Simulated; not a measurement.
# Si on Ni(100): the work function

The potential energy of an electron, averaged over planes parallel to the surface, for a clean slab of Ni(100) and one with Si on its upper face (PBE). Zero is each slab's Fermi level.

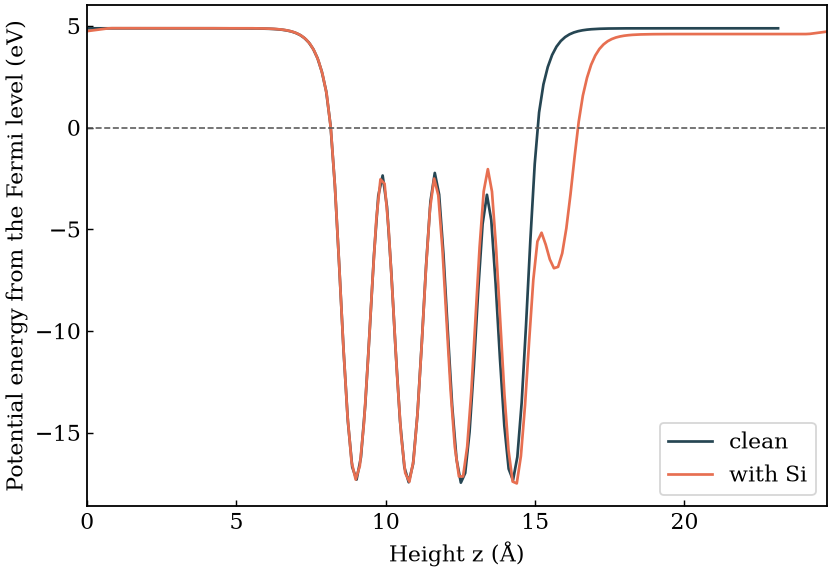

There is one Si atom to 12.4 Å² of surface. Si lowers the work function of the covered face from 4.88 to 4.60 eV; the bare lower face of the same slab stays at 4.89 eV. A drop means that the layer carries a dipole with its positive end outwards, of 0.02 e Å for each adsorbate. The slopes at the cell's edges are the counter-step of the dipole correction.

Unless a measurement is named, the values are calculated.

Wall times of the underlying runs (PBE, spin-polarised, cutoff 420 eV), all on 8 threads of Arm Neoverse V2, shared host:

| run | formula | atoms | k-mesh | wall time |
| --- | --- | --- | --- | --- |
| relaxation of atoms | Ni | 4 | 12×12×1 | 20 s |
| relaxation of atoms and DOS | SiNi8 | 18 | 6×6×1 | 4.3 min |
